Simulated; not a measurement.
# Dielectric response of SrO (110) films, part 2 of 4

Wanted: ε of rocksalt SrO (110) by finite fields on slabs, and the band edges against the vacuum where run.

Plane-wave DFT, LDA, built-in PAW.

So far, gap on the k-mesh (eV): step 2 (relaxing the film, 10 atoms, units 5) 1.68.

### Step 3. Single point on the relaxed film, 10 atoms, units 5

The film was relaxed beforehand; a single point on the relaxed positions gives its levels and potential.

input.yaml

```yaml
crystal:
  lattice:
    - [3.64867099, 0.0, 0.0]
    - [0.0, 5.16, 0.0]
    - [0.0, 0.0, 25.2973419818]
  atoms:
    - { symbol: Sr, position: [0.5, 0.5, 0.3641321839] }
    - { symbol: O, position: [0.5, 0.0, 0.367719669] }
    - { symbol: Sr, position: [0.0, 0.0, 0.4278331217] }
    - { symbol: O, position: [0.0, 0.5, 0.4262592966] }
    - { symbol: Sr, position: [0.5, 0.5, 0.5000000001] }
    - { symbol: O, position: [0.5, 0.0, 0.5000000088] }
    - { symbol: Sr, position: [0.0, 0.0, 0.5721668818] }
    - { symbol: O, position: [0.0, 0.5, 0.5737406995] }
    - { symbol: Sr, position: [0.5, 0.5, 0.6358678103] }
    - { symbol: O, position: [0.5, 0.0, 0.6322803283] }
kpoints:
  mp_grid: { grid: [8, 6, 1] }
hamiltonian:
  xc: lda
scf:
  occupations: { method: fixed }
  convergence: { dr2_threshold: 1.0e-09 }
efield:
  axis: 3
  dipole_correction: true
  ramp_position: 0.97
  ramp_width: 0.06
output:
  eigenvalues: true
  write_potential: true
  write_density: true
  volumetric_format: npy
```

Launch:

```bash
> dft run input.yaml --threads 4 --pin off --max-ram 8192MiB --backend cpu --events-out ev --progress --plain --runs-dir out
```

Numbers of over 12 decimals in the logs are rounded to 6 here.

The program printed:

```text
[...]
Crystal: 10 atoms, lattice volume = 476.277 Å³
Basis set: ecut = 420 eV, 9317 PW (Γ)
Bands: 50, of which v1, the nominal top of the filled ones, is band 40 counted from 1 (39 counted from 0)
Symmetry: 4 space group operations
k-points: 20 of 48
[...]
SCF iter   1: F=—  HF=-20010.818317 eV  |F-HF|=—  |Δ(HF+E_count)|=         —  Δρ=8.88e-3  dr2=3.79e-1  ethr=1.77e-3  p=-0.000 e·Å  D=-1.36e-8 V/Å  ΔV_dip=0.00 eV  dr2_dipole=1.18e-9  V_vac-E_F(+/−)=3.35/3.35 eV  ⟨swp⟩=6.6  Hψ=4898  notcnv=0  defer=162
[...]
SCF iter  10: F=-20010.740270 eV  HF=-20010.740270 eV  |F-HF|=4.44e-10  |Δ(HF+E_count)|=   4.78e-9  Δρ=4.38e-7  dr2=7.98e-10  ethr=1.25e-12  p=-0.000 e·Å  D=-3.81e-8 V/Å  ΔV_dip=0.00 eV  dr2_dipole=1.47e-13  V_vac-E_F(+/−)=3.38/3.38 eV  ⟨swp⟩=20.0  Hψ=7051  notcnv=0
SCF 1 converged in 10 iterations: F = -20010.740270 eV  dr2 = 7.98e-10
[...]
SCF converged after 10 iterations
Free energy (F): -20010.740270 eV
[...]
Internal energy: -20010.740270 eV  (E = F + TS)
E sigma→0 (E₀):  -20010.740270 eV
Fermi energy:    0.799486 eV
Dipole field:    D = -0.000000 V/Å  (p = -0.000001 e·Å, saw-weighted, corrected)
Work function:   Φ+ = 3.3819 eV   Φ− = 3.3819 eV
[...]
--- Band table (eV; the first three rows and the last of 20) ---
  k-point 0: bands = [... 36 lower, 0.3596, 0.4598, 0.4850, 0.7995, 2.4787, 2.7147, 3.4267, 4.1616, ... 6 higher]
  k-point 1: bands = [... 36 lower, 0.0283, 0.4297, 0.4823, 0.7691, 2.6476, 2.8371, 3.5120, 4.3240, ... 6 higher]
  k-point 2: bands = [... 36 lower, -0.1965, 0.3714, 0.4331, 0.7112, 2.9792, 3.1206, 3.6898, 4.7351, ... 6 higher]
  k-point 19: bands = [... 36 lower, -0.0260, 0.2718, 0.4025, 0.4363, 4.4281, 4.4350, 5.5214, 5.6805, ... 6 higher]
```

Elapsed: 15 s, on 4 threads of Arm Neoverse V2, shared host; peak memory 1.1 GiB; 60 s of CPU time.

Numbers from this step:

| Quantity | Value |
| --- | --- |
| dipole along the normal | -9.79e-7 e·Å |

Running mean over 1.824 Å of the planar mean; the ramp of the sawtooth is left out. The electron's electrostatic potential energy less the highest filled level by z:

| z (Å) | electron's electrostatic potential energy less the highest filled level (eV) |
| --- | --- |
| 4 | 3.38 |
| 6 | 3.37 |
| 8 | 1.09 |
| 10 | -7.97 |
| 12 | -6.07 |
| 14 | -6.06 |
| 16 | -6.22 |
| 18 | 3.08 |
| 20 | 3.38 |
| 22 | 3.38 |

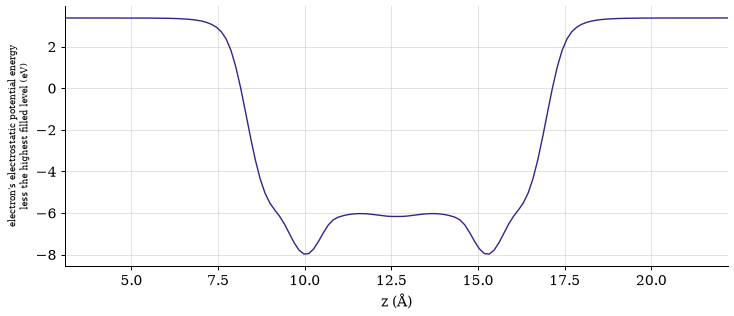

Electron's electrostatic potential energy less the highest filled level, plotted against z.

The gap is 1.68 eV, with the valence edge 3.38 eV and the conduction edge 1.70 eV under the upper vacuum level.

### Step 4. Single point, 10 atoms, units 5, field 0.1 V/Å

A sawtooth potential applies the field, turning back in the middle of the vacuum. With the dipole correction the typed value is the field outside the slab. The induced dipole is small, so the SCF threshold is tight.

input.yaml: that of step 3 with these lines changed.

```diff
@@ -22,3 +22,3 @@
   occupations: { method: fixed }
-  convergence: { dr2_threshold: 1.0e-09 }
+  convergence: { dr2_threshold: 1.0e-10 }
 efield:
@@ -28,4 +28,4 @@
   ramp_width: 0.06
+  amplitude: 0.1
 output:
-  eigenvalues: true
   write_potential: true
```

The program printed:

```text
[...]
Crystal: 10 atoms, lattice volume = 476.277 Å³
Basis set: ecut = 420 eV, 9317 PW (Γ)
Bands: 50, of which v1, the nominal top of the filled ones, is band 40 counted from 1 (39 counted from 0)
Symmetry: 4 space group operations
k-points: 20 of 48
[...]
SCF iter   1: F=—  HF=-20025.335477 eV  |F-HF|=—  |Δ(HF+E_count)|=         —  Δρ=8.31e-2  dr2=4.86e1  ethr=3.10e-3  p=0.107 e·Å  D=4.05e-2 V/Å  ΔV_dip=-1.02 eV  dr2_dipole=1.96e-3  V_vac-E_F(+/−)=13.54/12.26 eV  ⟨swp⟩=8.9  Hψ=5729  notcnv=0  defer=151
[...]
SCF iter  16: F=-20010.744342 eV  HF=-20010.744342 eV  |F-HF|=2.91e-11  |Δ(HF+E_count)|=  1.09e-11  Δρ=6.72e-8  dr2=1.86e-11  ethr=1.00e-12  p=0.081 e·Å  D=3.09e-2 V/Å  ΔV_dip=-0.78 eV  dr2_dipole=1.23e-14  V_vac-E_F(+/−)=4.10/2.57 eV  ⟨swp⟩=3.0  Hψ=2005  notcnv=0
SCF 1 converged in 16 iterations: F = -20010.744342 eV  dr2 = 1.86e-11
[...]
SCF converged after 16 iterations
[...]
Free energy (F): -20010.744342 eV
[...]
Internal energy: -20010.744342 eV  (E = F + TS)
E sigma→0 (E₀):  -20010.744342 eV
Fermi energy:    0.811366 eV
Dipole field:    D = 0.030946 V/Å  (p = 0.081452 e·Å, saw-weighted, corrected)
Work function:   not extracted (applied field tilts the vacuum); planar V_es + V_field profile in the machine report
[...]
--- Band table (eV; the first three rows and the last of 20) ---
  k-point 0: bands = [... 36 lower, 0.4290, 0.4460, 0.4903, 0.8114, 2.3806, 2.7969, 3.4191, 3.8767, ... 6 higher]
  k-point 1: bands = [... 36 lower, 0.0944, 0.4159, 0.4878, 0.7810, 2.5351, 2.9349, 3.5058, 4.0282, ... 6 higher]
  k-point 2: bands = [... 36 lower, -0.2013, 0.3576, 0.4382, 0.7231, 2.8568, 3.2305, 3.6855, 4.4167, ... 6 higher]
  k-point 19: bands = [... 36 lower, -0.0417, 0.2857, 0.3322, 0.5034, 4.3030, 4.5566, 5.4939, 5.5744, ... 6 higher]
```

Run time: 19 s. Hardware: 4 threads; peak memory 1 GiB; 74 s of CPU time.

Numbers from this step:

```
gap on the k-mesh       : 1.569 eV
dipole along the normal : 0.08145 e·Å
```

The dipole is 0.0815 e·Å, and the gap on the mesh 1.569 eV.

### Step 5. Atoms held, 10 atoms, units 5, field -0.1 V/Å

input.yaml: that of step 4 with these lines changed.

```diff
@@ -28,3 +28,3 @@
   ramp_width: 0.06
-  amplitude: 0.1
+  amplitude: -0.1
 output:
```

The program printed:

```text
[...]
Crystal: 10 atoms, lattice volume = 476.277 Å³
Basis set: ecut = 420 eV, 9317 PW (Γ)
Bands: 50, of which v1, the nominal top of the filled ones, is band 40 counted from 1 (39 counted from 0)
Symmetry: 4 space group operations
k-points: 20 of 48
[...]
k-point 0: bands = [... 36 lower, 0.4290, 0.4461, 0.4903, 0.8114, 2.3806, 2.7969, 3.4191, 3.8767, ... 6 higher]
  k-point 1: bands = [... 36 lower, 0.0944, 0.4159, 0.4878, 0.7810, 2.5351, 2.9349, 3.5058, 4.0282, ... 6 higher]
  k-point 2: bands = [... 36 lower, -0.2013, 0.3576, 0.4382, 0.7231, 2.8568, 3.2305, 3.6855, 4.4167, ... 6 higher]
  k-point 19: bands = [... 36 lower, -0.0417, 0.2857, 0.3322, 0.5034, 4.3030, 4.5566, 5.4939, 5.5744, ... 6 higher]
[key lines of the parts left out:]
SCF converged after 15 iterations
Free energy (F): -20010.744342 eV
Fermi energy:    0.811368 eV
Dipole field:    D = -0.030946 V/Å  (p = -0.081453 e·Å, saw-weighted, corrected)
```

Wall time 19 s (4 threads); peak memory 1 GiB.

The dipole is -0.0815 e·Å, and the gap on the mesh 1.569 eV.

### Step 6. Response with the atoms held, 10 atoms, units 5

This step: plane-wave DFT, LDA, built-in PAW; response to a field along the normal, atoms held.

The two fields give this film's response with the atoms held: the electronic part.

This step gave:

| Quantity | Value |
| --- | --- |
| equivalent conductor thickness p/(ε₀AE) | 7.829 Å |
| distance between the outer atoms | 6.874 Å |
| thickness | 9.122 Å |

Local field over the applied field, running mean. From the potentials at -0.1 and 0.1 V/Å; running mean over 1.824 Å, taken twice. Table of local field over applied field by z:

| z (Å) | local field over applied field |
| --- | --- |
| 5 | 0.989 |
| 6 | 0.949 |
| 7 | 0.808 |
| 8 | 0.525 |
| 9 | 0.255 |
| 10 | 0.179 |
| 11 | 0.230 |
| 12 | 0.263 |
| 13 | 0.264 |
| 14 | 0.245 |
| 15 | 0.189 |
| 16 | 0.211 |
| 17 | 0.431 |
| 18 | 0.736 |
| 19 | 0.922 |
| 20 | 0.983 |
| 21 | 0.997 |

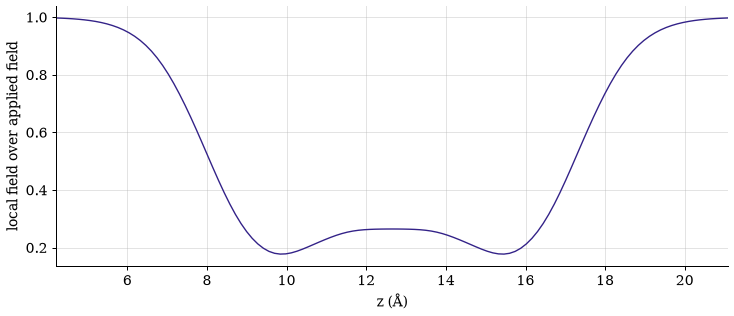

Local field over applied field against z.

The induced electron density oscillates, so the rows of the table below give means over windows of 2 Å about each position, cut where the curve ends. Its maxima inside the range that stand out by 2 % of the span (Å: e/Å³ per V/Å): 8.3: 0.00288, 9.4: 9.8e-4, 10.3: -2.9e-4, 11.0: -3.6e-4, 12.1: 0.00101, 12.8: 1.7e-4, 13.9: 8.8e-4, 14.6: 7.3e-4, 15.5: 6.9e-4, 16.3: 9.0e-6. Its minima: 9.0: -9.5e-6, 9.8: -6.9e-4, 10.7: -7.3e-4, 11.4: -8.8e-4, 12.5: -1.7e-4, 13.2: -0.00101, 14.3: 3.6e-4, 15.0: 2.9e-4, 15.9: -9.8e-4, 17.0: -0.00288.

Electrons, planar mean, per unit field. Induced electron density against z; means over each step:

| z (Å) | induced electron density (e/Å³ per V/Å) |
| --- | --- |
| 6 | 3.5e-4 |
| 8 | 0.00193 |
| 10 | -1.9e-4 |
| 12 | -3.2e-7 |
| 14 | 1.9e-4 |
| 16 | -6.0e-4 |
| 18 | -0.00156 |
| 20 | -1.2e-4 |

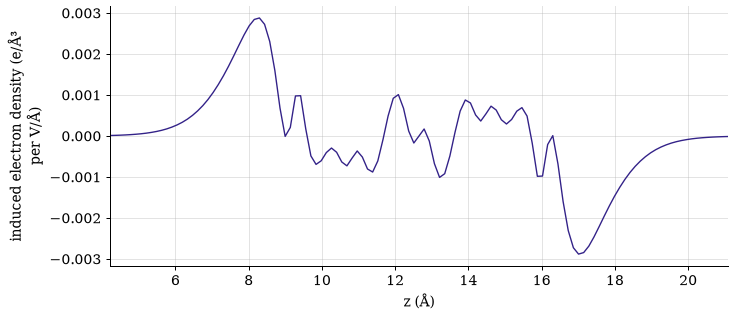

Induced electron density, plotted against z.

By hand: between -0.1 and 0.1 V/Å the dipole changes by 0.1629 e·Å, a slope of 0.8145 e·Å²/V. A perfect conductor of thickness t has p = ε₀AEt, so t = 180.95 × 0.8145 / 18.827 = 7.83 Å (e/ε₀ = 180.95 V·Å, A in Å²).

The induced dipole is that of a conductor 7.83 Å thick.

### Step 7. Field on, atoms free, 10 atoms, field 0.05 V/Å

This step: plane-wave DFT, LDA, built-in PAW.

Now the atoms may follow the field. A weak field makes forces of meV/Å to tens of meV/Å, so the force tolerance is set well below the usual one.

input.yaml: that of step 5 with these lines changed.

```diff
@@ -28,3 +28,6 @@
   ramp_width: 0.06
-  amplitude: -0.1
+  amplitude: 0.05
+relax:
+  f_tol: 0.0006
+  max_steps: 70
 output:
```

The program printed:

```text
[...]
Crystal: 10 atoms, lattice volume = 476.277 Å³
Basis set: ecut = 420 eV, 9317 PW (Γ)
Bands: 50, of which v1, the nominal top of the filled ones, is band 40 counted from 1 (39 counted from 0)
Symmetry: 4 space group operations
k-points: 20 of 48
[...]
SCF iter   1: F=—  HF=-20025.332122 eV  |F-HF|=—  |Δ(HF+E_count)|=         —  Δρ=8.31e-2  dr2=4.86e1  ethr=3.10e-3  p=0.053 e·Å  D=2.02e-2 V/Å  ΔV_dip=-0.51 eV  dr2_dipole=4.90e-4  V_vac-E_F(+/−)=13.24/12.60 eV  ⟨swp⟩=9.2  Hψ=5739  notcnv=0  defer=153
[...]
SCF iter  15: F=-20010.741288 eV  HF=-20010.741288 eV  |F-HF|=5.82e-11  |Δ(HF+E_count)|=  1.82e-10  Δρ=1.29e-7  dr2=7.47e-11  ethr=1.00e-12  p=0.041 e·Å  D=1.55e-2 V/Å  ΔV_dip=-0.39 eV  dr2_dipole=2.78e-13  V_vac-E_F(+/−)=3.74/2.98 eV  ⟨swp⟩=8.8  Hψ=6254  notcnv=0
SCF 1 converged in 15 iterations: F = -20010.741288 eV  dr2 = 7.47e-11
[...]
relax step   1: F+E_penalty+E_count = -20010.74128793 eV  Δ(F+E_penalty+E_count) = +0.000e0 eV  max|allowed force component| = 3.239e-2 eV/Å  Δτ_max = 0.0000 Å  (15 SCF iters, accepted)
[...]
SCF iter  10: F=-20010.739585 eV  HF=-20010.739585 eV  |F-HF|=7.28e-12  |Δ(HF+E_count)|=  8.37e-11  Δρ=1.93e-7  dr2=9.23e-11  ethr=1.00e-12  p=0.074 e·Å  D=2.82e-2 V/Å  ΔV_dip=-0.71 eV  dr2_dipole=7.43e-15  V_vac-E_F(+/−)=3.58/3.14 eV  ⟨swp⟩=7.0  Hψ=6446  notcnv=0
SCF 2 converged in 10 iterations: F = -20010.739585 eV  dr2 = 9.23e-11
[...]
relax step   2: F+E_penalty+E_count = -20010.73958491 eV  Δ(F+E_penalty+E_count) = +1.703e-3 eV  max|allowed force component| = 9.253e-2 eV/Å  Δτ_max = 0.0149 Å  (10 SCF iters, rejected (line search))
SCF iter   1: F=—  HF=-20010.742685 eV  |F-HF|=—  |Δ(HF+E_count)|=         —  Δρ=4.99e-4  dr2=2.70e-3  ethr=4.08e-5  p=0.074 e·Å  D=2.82e-2 V/Å  ΔV_dip=-0.71 eV  dr2_dipole=1.01e-3  V_vac-E_F(+/−)=3.58/3.14 eV  ⟨swp⟩=5.8  Hψ=2342  notcnv=0  defer=160
[...]
SCF iter  10: F=-20010.741532 eV  HF=-20010.741532 eV  |F-HF|=4.00e-11  |Δ(HF+E_count)|=  3.64e-11  Δρ=1.39e-7  dr2=4.45e-11  ethr=1.00e-12  p=0.050 e·Å  D=1.91e-2 V/Å  ΔV_dip=-0.48 eV  dr2_dipole=4.15e-13  V_vac-E_F(+/−)=3.70/3.03 eV  ⟨swp⟩=7.0  Hψ=6004  notcnv=0
SCF 3 converged in 10 iterations: F = -20010.741532 eV  dr2 = 4.45e-11
relax step   3: F+E_penalty+E_count = -20010.74153236 eV  Δ(F+E_penalty+E_count) = -2.444e-4 eV  max|allowed force component| = 4.877e-3 eV/Å  Δτ_max = 0.0034 Å  (10 SCF iters, accepted)
[...]
relax step   4: F+E_penalty+E_count = -20010.74153221 eV  Δ(F+E_penalty+E_count) = +1.577e-7 eV  max|allowed force component| = 3.756e-3 eV/Å  Δτ_max = 0.0009 Å  (7 SCF iters, rejected (line search))
[...]
relax step   5: F+E_penalty+E_count = -20010.74153480 eV  Δ(F+E_penalty+E_count) = -2.440e-6 eV  max|allowed force component| = 1.131e-3 eV/Å  Δτ_max = 0.0004 Å  (7 SCF iters, accepted)
[...]
relax step   6: F+E_penalty+E_count = -20010.74153508 eV  Δ(F+E_penalty+E_count) = -2.703e-7 eV  max|allowed force component| = 6.573e-4 eV/Å  Δτ_max = 0.0001 Å  (6 SCF iters, accepted)
[...]
relax step   7: F+E_penalty+E_count = -20010.74153362 eV  Δ(F+E_penalty+E_count) = +1.459e-6 eV  max|allowed force component| = 2.718e-3 eV/Å  Δτ_max = 0.0003 Å  (7 SCF iters, rejected (line search))
SCF iter   1: F=—  HF=-20010.741764 eV  |F-HF|=—  |Δ(HF+E_count)|=         —  Δρ=1.02e-5  dr2=2.70e-6  ethr=4.11e-8  p=0.050 e·Å  D=1.89e-2 V/Å  ΔV_dip=-0.48 eV  dr2_dipole=1.43e-6  V_vac-E_F(+/−)=3.70/3.03 eV  ⟨swp⟩=2.0  Hψ=1620  notcnv=0  defer=83
[...]
SCF iter   7: F=-20010.741535 eV  HF=-20010.741535 eV  |F-HF|=1.09e-11  |Δ(HF+E_count)|=  1.82e-11  Δρ=6.03e-8  dr2=1.39e-11  ethr=1.00e-12  p=0.051 e·Å  D=1.92e-2 V/Å  ΔV_dip=-0.49 eV  dr2_dipole=3.11e-14  V_vac-E_F(+/−)=3.70/3.03 eV  ⟨swp⟩=7.2  Hψ=5312  notcnv=0
SCF 8 converged in 7 iterations: F = -20010.741535 eV  dr2 = 1.39e-11
relax step   8: F+E_penalty+E_count = -20010.74153516 eV  Δ(F+E_penalty+E_count) = -8.695e-8 eV  max|allowed force component| = 6.976e-5 eV/Å  Δτ_max = 0.0001 Å  (7 SCF iters, accepted)
NSCF: frozen V_eff on 20 k-points
the search or the solves at the SCF's close may have found levels that the self-consistency loop had missed (the run counts none). By its estimate they hold under 1e-12 electrons; where the run keeps them, the occupations were computed again with them
[...]
SCF converged after 7 iterations
[...]
Free energy (F): -20010.741535 eV
[...]
Internal energy: -20010.741535 eV  (E = F + TS)
E sigma→0 (E₀):  -20010.741535 eV
Fermi energy:    0.799620 eV
Dipole field:    D = 0.019212 V/Å  (p = 0.050567 e·Å, saw-weighted, corrected)
Work function:   not extracted (applied field tilts the vacuum); planar V_es + V_field profile in the machine report
[...]
--- Forces (eV/Å), atoms counted from 1 ---
  atom   1  Sr     0.00000000    -0.00000000    -0.00002267
  atom   2  O      0.00000000     0.00000000     0.00002829
  atom   3  Sr     0.00000000    -0.00000000    -0.00005214
  atom   4  O      0.00000000     0.00000000     0.00000250
  atom   5  Sr     0.00000000     0.00000000     0.00005234
  atom   6  O      0.00000000    -0.00000000    -0.00008120
  atom   7  Sr     0.00000000    -0.00000000    -0.00004358
  atom   8  O      0.00000000     0.00000000     0.00004499
  atom   9  Sr     0.00000000    -0.00000000    -0.00006749
  atom  10  O      0.00000000     0.00000000     0.00002453
  max |Σ_I F_I| component: 1.14e-4 eV/Å
--- Band table (eV; the first three rows and the last of 20) ---
  k-point 0: bands = [... 36 lower, 0.3626, 0.4596, 0.4851, 0.7996, 2.4693, 2.7213, 3.4266, 4.0917, ... 6 higher]
  k-point 1: bands = [... 36 lower, 0.0318, 0.4294, 0.4824, 0.7692, 2.6359, 2.8461, 3.5121, 4.2494, ... 6 higher]
  k-point 2: bands = [... 36 lower, -0.1966, 0.3711, 0.4333, 0.7114, 2.9656, 3.1318, 3.6901, 4.6325, ... 6 higher]
  k-point 19: bands = [... 36 lower, -0.0263, 0.2723, 0.3980, 0.4408, 4.4054, 4.4573, 5.5211, 5.6692, ... 6 higher]
--- Relaxed structure (8 steps of the walk, 5 accepted, 0 SCFs on fresh bases) ---
  F+E_penalty+E_count = -20010.74153516 eV   max|allowed force component| = 6.976e-5 eV/Å
  atoms:
    - { symbol: Sr, position: [0.5, 0.500000, 0.364249] }
    - { symbol: O, position: [0.5, 0, 0.367612] }
    - { symbol: Sr, position: [0.0, 0, 0.427840] }
    - { symbol: O, position: [0.0, 0.500000, 0.426294] }
    - { symbol: Sr, position: [0.5, 0.500000, 0.500112] }
    - { symbol: O, position: [0.5, 0, 0.499871] }
    - { symbol: Sr, position: [0.0, 0, 0.572155] }
    - { symbol: O, position: [0.0, 0.500000, 0.573756] }
    - { symbol: Sr, position: [0.5, 0.500000, 0.635966] }
    - { symbol: O, position: [0.5, 0, 0.632145] }
```

Elapsed: 69 s, on 4 threads; peak memory 0.92 GiB; 4.5 min of CPU time.

No atom moved by 0.005 Å in the relaxation.

This step gave:

```yaml
gap_on_the_k_mesh: 1.670 eV
dipole_along_the_normal: 0.05057 e·Å
```

The relaxation took 8 steps and lowered the energy by 2.5e-4 eV; the largest force on the free atoms ends at 7.0e-5 eV/Å.

The dipole is 0.0506 e·Å, and the gap on the mesh 1.670 eV.

### Step 8. Relaxing in the field, 10 atoms, field -0.05 V/Å

The opposite sign, again from the field-free geometry; the difference of the two cancels what relaxes without a field.

input.yaml: that of step 7 with these lines changed.

```diff
@@ -28,3 +28,3 @@
   ramp_width: 0.06
-  amplitude: 0.05
+  amplitude: -0.05
 relax:
```

The program printed:

```text
[...]
Crystal: 10 atoms, lattice volume = 476.277 Å³
Basis set: ecut = 420 eV, 9317 PW (Γ)
Bands: 50, of which v1, the nominal top of the filled ones, is band 40 counted from 1 (39 counted from 0)
Symmetry: 4 space group operations
k-points: 20 of 48
[...]
- { symbol: O, position: [0.5, 0, 0.367853] }
    - { symbol: Sr, position: [0.0, 0, 0.427846] }
    - { symbol: O, position: [0.0, 0.500000, 0.426247] }
    - { symbol: Sr, position: [0.5, 0.500000, 0.499886] }
    - { symbol: O, position: [0.5, 0, 0.500127] }
    - { symbol: Sr, position: [0.0, 0, 0.572161] }
    - { symbol: O, position: [0.0, 0.500000, 0.573710] }
    - { symbol: Sr, position: [0.5, 0.500000, 0.635751] }
    - { symbol: O, position: [0.5, 0, 0.632386] }
[key lines of the parts left out:]
SCF converged after 6 iterations
Free energy (F): -20010.741535 eV
Fermi energy:    0.799628 eV
Dipole field:    D = -0.019214 V/Å  (p = -0.050573 e·Å, saw-weighted, corrected)
```

It took 56 s on 4 threads; peak memory 0.92 GiB; 3.6 min of CPU time.

No atom moved by 0.005 Å in the relaxation.

The relaxation took 6 steps and lowered the energy by 2.5e-4 eV; the largest force on the free atoms ends at 5.7e-4 eV/Å.

The dipole is -0.0506 e·Å, and the gap on the mesh 1.670 eV.

### Step 9. Response with the atoms relaxed, 10 atoms, units 5

This step: plane-wave DFT, LDA, built-in PAW; response to a field along the normal, atoms relaxed.

The two relaxed runs give the static response.

This step gave:

```
equivalent conductor thickness p/(ε₀AE) : 9.721 Å
```

Local field over the applied field, running mean. From the potentials at -0.05 and 0.05 V/Å; running mean over 1.824 Å, taken twice. The local field over applied field by z:

| z (Å) | local field over applied field |
| --- | --- |
| 5 | 0.991 |
| 6 | 0.957 |
| 7 | 0.877 |
| 8 | 0.404 |
| 9 | -0.227 |
| 10 | 0.00506 |
| 11 | 0.376 |
| 12 | -0.0443 |
| 13 | -0.186 |
| 14 | 0.298 |
| 15 | 0.153 |
| 16 | -0.267 |
| 17 | 0.214 |
| 18 | 0.806 |
| 19 | 0.936 |
| 20 | 0.985 |
| 21 | 0.997 |

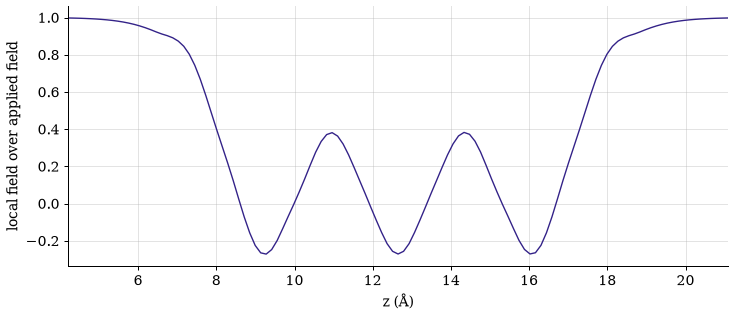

Local field over applied field against z.

The induced dipole is that of a conductor 9.72 Å thick.

(Part 2 of 4 ends here.)

[Logs are printed without paths, hosts, clocks, repeated set-up lines and the standing remarks that a program may print on its own settings, such as how far it seeks lower states.]

[Hosts, paths, dates, database ids (printed as entryN), source tags and the programs' standing remarks are cut or masked in the printed files.]

[Maps of the electrostatic potential energy from the program leave out the sawtooth potential of an applied field or a dipole correction, so their vacuum need not be flat; planar profiles and work functions include it.]
